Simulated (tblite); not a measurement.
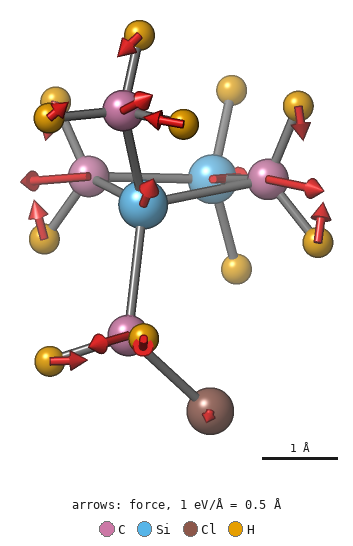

Starting geometry of C₄H₁₁ClSi₂ with the computed forces as red arrows. A ball-and-stick model, seen from a free direction.

Theory: tblite 0.8.0, GFN2-xTB geometry optimisation, gas phase. 

Question: What follows when this structure is relaxed?

Answer: It isn't relaxed: the largest force vector, on a C atom, is 2.53 eV/Å. The final displacements have little in common with the starting forces (cosine between the two patterns 0.24). After 86 geometry steps the energy has fallen by 16.4 kcal/mol. The Cl atom moves most after the best rigid fit: 0.67 Å. By element the largest moves are Cl 0.67 Å, H 0.57 Å, C 0.15 Å, Si 0.13 Å. Among the contacts that change: C–Si 1.840 → 1.918 Å, C–Si 1.864 → 1.922 Å, C–H 1.126 → 1.087 Å, C–Si 1.863 → 1.900 Å. Among the angles between lasting bonds that change: C–Si–C 107.6° → 117.9°, H–C–H 115.1° → 106.7°, H–C–H 113.8° → 106.7°. Among other motions, torsion angles change about C–Si by about 30°. Cost: 0.78 s on 1 thread of Arm Neoverse V1, with other jobs on the host.
